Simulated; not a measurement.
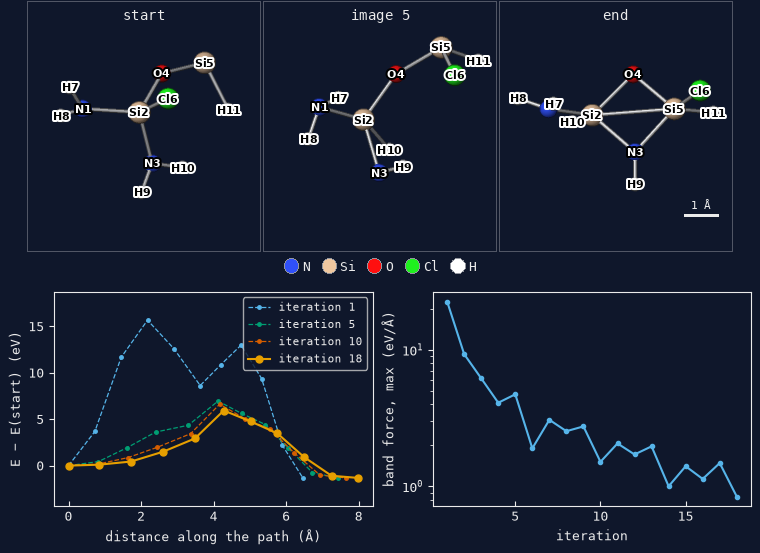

A nudged-elastic-band calculation for Si₂N₂H₅OCl. Images are numbered from 0 (start) to 10 (end). The plot follows the band through its iterations. Style: ball-and-stick. Shown at a tilt.

Theory: RKS B3LYP-D4/def2-SVP. Run with 9 movable images; climbing image; force threshold 0.03 eV/Å; iteration limit 18; optimiser L-BFGS; starting path through a guess of the saddle point.

### Judge this run.

The result isn't final. The band hadn't converged when the run stopped after 18 iterations. The largest component of the band force went from 23 to 0.84 eV/Å. The barrier read from it is provisional: over the last two iterations the highest image moved from 6.06 eV to 5.94 eV. The first iteration put the highest image at 15.68 eV. The energy climbs by 5.94 eV to image 5 and then falls by 7.27 eV, so the end point sits at −1.32 eV.

Run time: the B3LYP-D4/def2-SVP path search behind this (11 atoms in its input) lasted 8.6 min of wall time on 2 threads of Intel Xeon Platinum 8488C (Sapphire Rapids), with a peak memory of 0.32 GiB. The host was shared with other jobs. The program was a development build.
